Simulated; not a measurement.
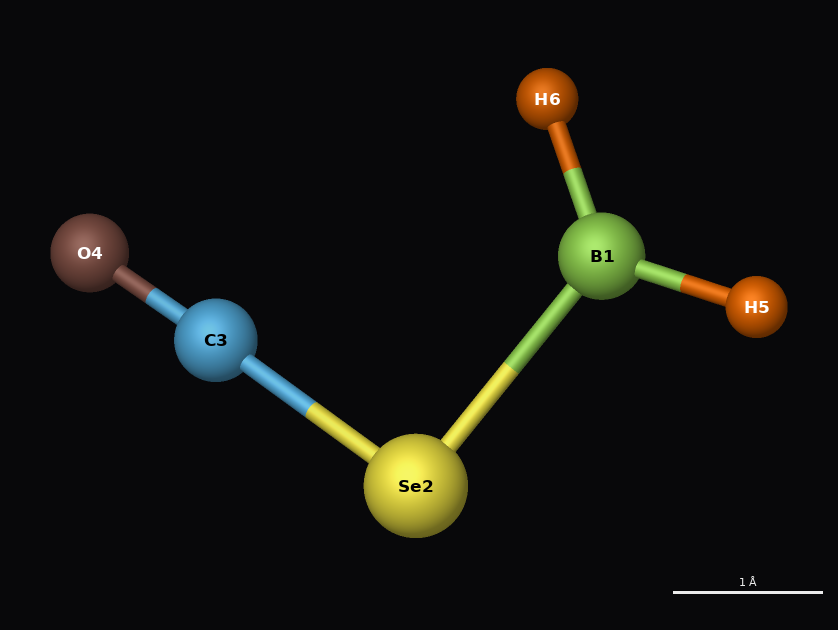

Numbered structure. Charge +1, singlet. The geometry was computed by an optimisation with PBE0-D4/def2-TZVP. No frequency run is at hand to confirm it as a minimum.

> How are the neighbours of atom 3 arranged?

C3 has 2 neighbours (Se2 at 1.81, O4 at 1.12 Å); the arrangement is linear.

> How are the neighbours of atom 2 arranged?

Se2 has 2 neighbours (B1 at 1.99, C3 at 1.81 Å); the arrangement is bent.

> Describe the coordination of atom 1.

B1 has 3 neighbours (Se2 at 1.99, H5 at 1.18, H6 at 1.18 Å); the arrangement is trigonal planar.

Cost: the PBE0-D4/def2-TZVP run behind this (6 atoms in its input) took 9.5 s on 2 threads of AMD EPYC 9R45. The host was shared, and the program was a development build.
